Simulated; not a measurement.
## Single-point calculation, with input and output: BaZn

- system: BaZn (Pm-3m, 2 atoms in the cell)
- method: DFT, PBEsol, all-electron LAPW, scalar-relativistic, no spin polarisation

It belongs to a series of runs on one base structure; here: reactant 2, LAPW. Figures and captions count atoms from 1; the log counts them from 0 in places.

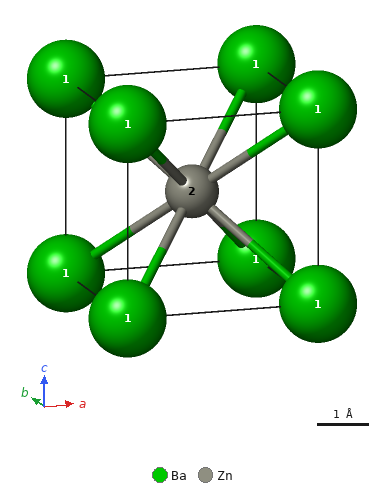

The structure as given in the input (ball-and-stick view of the cell of the calculation, seen slightly off an axis; atoms are numbered from 1 in the order of the input). Near neighbours in the crystal (not all of them lie inside the picture): Ba has 8 Zn at 3.46 Å; Zn has 8 Ba at 3.46 Å.

## Results in brief

| quantity | value |
| --- | --- |
| outcome | converged |
| space group (tolerance 0.01 Å) | Pm-3m (221) |
| electrons in bands (core shells apart) | 48 |
| free energy | −270120.5659 eV |
| Fermi energy | 10.788 eV |
| pressure | −0.01 GPa |
| largest force (length of the vector) | under 0.001 eV/Å |
| hardware | 2 threads of AMD EPYC (Zen 2), 12 GiB of memory available, shared host |
| wall time | 6.1 s (CPU time 12 s) |
| peak memory | 0.39 GiB |

## The input
```yaml
crystal:
  lattice:
    - [3.9911679682, 0.0, 0.0]
    - [0.0, 3.9911679682, 0.0]
    - [0.0, 0.0, 3.9911679682]
  atoms:
    - { symbol: Ba, position: [0.0, 0.0, 0.0] }
    - { symbol: Zn, position: [0.5, 0.5, 0.5] }
kpoints:
  mp_grid: { grid: [10, 10, 10] }
scf:
  occupations: { method: fermi_dirac, width: 0.05 }
hamiltonian:
  xc: pbesol
  pseudopotentials: { kind: all_electron, lapw: { basis_error: 0.0005 } }
output:
  forces: true
  stress: true
  eigenvalues: true
```

Launched with:
```bash
dft run input.yaml --threads 2 --pin off --max-ram 5120MiB --backend cpu --events-out ev --progress --plain --runs-dir out
```

## Log
```
LAPW: plane waves up to 6.159 Å⁻¹, error target 5.0e-4 eV per atom; small_component_spin mean_spin; Zn in spheres of 1.760 Å, 20 of its electrons in bands, Dirac shells []; Ba in spheres of 1.697 Å, 28 of its electrons in bands, Dirac shells [] (how accurate: hamiltonian.pseudopotentials.lapw.basis_error, Limitations)
Engine: dft, x86_64-unknown-linux-gnu
Pseudopotentials: kind: all_electron
Pseudopotential: Ba, LAPW, valence charge 28, lapw/all_electron/scalar/gaussian/Ba, Koelling and Harmon's equation, gaussian nucleus
Pseudopotential: Zn, LAPW, valence charge 20, lapw/all_electron/scalar/gaussian/Zn, Koelling and Harmon's equation, gaussian nucleus
Functional definition: PBEsol
  exchange = pbesol_x
  correlation = pbesol_c
Crystal: 2 atoms, lattice volume = 63.577 Å³
Basis set: ecut = 144.52569065871236 eV, 251 PW (Γ), exchange–correlation at level 2
Bands: 29, of which v1, the nominal top of the filled ones, is band 24 counted from 1 (23 counted from 0)
Symmetry: 48 space group operations
Space group: Pm-3m (ITA 221), of the structure as read, at distance tolerance 4.0e-5 Å
k-points: 56 of 1000
Non-local potential: Ba, projectors of the file, none
Non-local potential: Zn, projectors of the file, none
Initial density: superposition of atomic densities (chi_scale 0.1, normalization cell, long waves kept (reshape's long-wave potential 0.00 eV rms))
Initial wavefunctions: plane waves of lowest kinetic energy (no species holds an atomic orbital)
Functional: x = pbesol(κ = 0.804, μ = 0.12345679012345678), c = pbesol(β = 0.046)
iter 1 solved again at ethr=7.61e-5 eV; its pass at ethr=1.00e-1 eV (dr2=3.65e-2 eV) is discarded
SCF iter   1: F=—  HF=-270120.747645 eV  |F-HF|=—  |Δ(HF+E_count)|=         —  Δρ=6.37e-3  dr2=3.68e-2  ethr=7.61e-5  ⟨swp⟩=3.2  Hψ=10903  notcnv=0
preconditioner: auto → Kerker (q_TF=auto, 2.603 Å⁻¹)  [metal: Δε(μ)=0.070 eV  Ē_g=9.964 eV  σ=0.050 eV  W_gap=0.31  n_scr=18 (ndim 8)  ℏωp=20.8 eV  f_vac=0.000  D(μ)=1.47/eV (n_scr^D=6)]
SCF iter   2: F=—  HF=-270120.682897 eV  |F-HF|=—  |Δ(HF+E_count)|=   6.47e-2  Δρ=3.02e-3  dr2=6.85e-3  ethr=7.61e-5  ⟨swp⟩=3.0  Hψ=5956  notcnv=0
SCF iter   3: F=—  HF=-270120.565862 eV  |F-HF|=—  |Δ(HF+E_count)|=   1.17e-1  Δρ=2.88e-3  dr2=5.54e-3  ethr=1.43e-5  ⟨swp⟩=3.0  Hψ=5679  notcnv=0
SCF iter   4: F=—  HF=-270120.564616 eV  |F-HF|=—  |Δ(HF+E_count)|=         —  Δρ=1.67e-3  dr2=1.93e-3  ethr=1.15e-5  ⟨swp⟩=2.7  Hψ=5321  notcnv=0
the basis was enlarged: its passes take 48.0 KiB over the memory plan, 2 of 2 planned eigensolver slots
iter 5 solved again at ethr=2.34e-7 eV; its pass at ethr=4.03e-6 eV (dr2=1.12e-4 eV) is discarded
SCF iter   5: F=—  HF=-270120.565962 eV  |F-HF|=—  |Δ(HF+E_count)|=   1.35e-3  Δρ=3.55e-4  dr2=1.12e-4  ethr=2.34e-7  ⟨swp⟩=2.0  Hψ=8647  notcnv=0
SCF iter   6: F=—  HF=-270120.565889 eV  |F-HF|=—  |Δ(HF+E_count)|=   7.34e-5  Δρ=6.56e-5  dr2=4.05e-6  ethr=2.34e-7  ⟨swp⟩=2.9  Hψ=5369  notcnv=0
SCF iter   7: F=—  HF=-270120.565882 eV  |F-HF|=—  |Δ(HF+E_count)|=   6.22e-6  Δρ=2.10e-5  dr2=4.53e-7  ethr=8.44e-9  ⟨swp⟩=2.7  Hψ=5331  notcnv=0
SCF iter   8: F=—  HF=-270120.565881 eV  |F-HF|=—  |Δ(HF+E_count)|=   1.04e-6  Δρ=1.32e-5  dr2=2.18e-7  ethr=9.45e-10  ⟨swp⟩=2.0  Hψ=5279  notcnv=0
SCF iter   9: F=-270120.565881 eV  HF=-270120.565881 eV  |F-HF|=3.20e-8  |Δ(HF+E_count)|=   9.58e-8  Δρ=4.45e-6  dr2=2.66e-8  ethr=4.53e-10  ⟨swp⟩=2.0  Hψ=5279  notcnv=0
SCF 1 converged in 9 iterations: F = -270120.565881 eV  dr2 = 2.66e-8
```

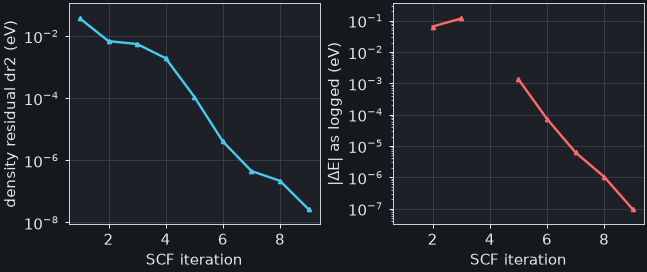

Convergence of the self-consistent field: density residual dr2 and size of the energy change against the SCF iteration. The residual falls at every step.

```
SCF converged after 9 iterations
Free energy (F): -270120.565881 eV
Harris-Foulkes:  -270120.565881 eV  (|F-HF|=3.20e-8)
Internal energy: -270120.552733 eV  (E = F + TS)
E sigma→0 (E₀):  -270120.559307 eV
Entropy (-TS):   -0.013148 eV (-6.574 meV/atom)
Fermi energy:    10.788008 eV
--- Per-component energies (eV) ---
  E_band       = -2787.640777
  E_kinetic    = 285494.638148
  E_xc         = -7216.406148
  E_electrostatic = -548398.784733  (all electrons and nuclei)
  E_smearing   = -0.013148  (= −TS)
  E_closure    = 0.000000  (closes the sum)
  E_atoms      = -270116.590573  (free atoms, spherical and without spin; not in F)
  Σ components = -270120.565881   (vs F -270120.565881, Δ=0.00e0)
  Basis errors (estimates in eV, not in F): energy 1.5e-4 per atom: plane waves 1.3e-4 (6.9e-5 summed), levels above the bands 1.9e-45, relativity 4.4e-9, radial functions 2.0e-5, core shells 1.0e-11; eigenvalues (radial functions only) 2.0e-6; not estimated: angular momenta, meshes, grids; target (lapw.basis_error) 5.0e-4; muffin-tin radii Zn 1.760 Å, Ba 1.697 Å
--- Forces (eV/Å), atoms counted from 1 ---
  atom   1  Ba     0.00000000     0.00000000     0.00000000
  atom   2  Zn    -0.00000000     0.00000000    -0.00000000
  max |Σ_I F_I| component: 2.63e-31 eV/Å
--- Stress (GPa, compression-positive) ---
       -0.006576       0.000000       0.000000
        0.000000      -0.006576       0.000000
        0.000000       0.000000      -0.006576
  P = ⅓ Tr σ = -0.0066 GPa (-0.066 kbar)
--- Band table (eV; the first three rows and the last of 56) ---
  k-point 0: bands = ["-226.8043", "-164.0197", "-164.0197", "-164.0197", "-114.8481", "-72.9493", "-72.9493", "-72.9426", "-72.9426", "-72.9426", "-69.1667", "-69.1667", "-69.1667", "-17.2853", "-2.2060", "-2.2060", "-2.2060", "3.8231", "3.8231", "3.9039", "3.9039", "3.9039", "5.3798", "11.3289", "11.3289", "14.6022", "14.6022", "14.6022", "16.1090"]
  k-point 1: bands = ["-226.8043", "-164.0197", "-164.0197", "-164.0197", "-114.8481", "-72.9493", "-72.9493", "-72.9426", "-72.9426", "-72.9426", "-69.1667", "-69.1667", "-69.1667", "-17.2798", "-2.2911", "-2.1993", "-2.1993", "3.8251", "3.8339", "3.9045", "3.9045", "3.9046", "5.5237", "11.3562", "11.3754", "14.2371", "14.2371", "14.2526", "16.1319"]
  k-point 2: bands = ["-226.8043", "-164.0197", "-164.0197", "-164.0197", "-114.8481", "-72.9493", "-72.9493", "-72.9426", "-72.9426", "-72.9426", "-69.1668", "-69.1667", "-69.1667", "-17.2652", "-2.5031", "-2.1817", "-2.1817", "3.8305", "3.8617", "3.9061", "3.9061", "3.9062", "5.9215", "11.1370", "11.5062", "13.5983", "13.5983", "14.0348", "16.1949"]
  k-point 55: bands = ["-226.8043", "-164.0197", "-164.0197", "-164.0197", "-114.8481", "-72.9492", "-72.9492", "-72.9426", "-72.9426", "-72.9426", "-69.1668", "-69.1668", "-69.1668", "-17.1171", "-2.7261", "-2.7261", "-2.7261", "3.9139", "3.9139", "3.9139", "3.9737", "3.9737", "8.9981", "9.4814", "9.4814", "9.4814", "16.6966", "16.6966", "16.6966"]
```
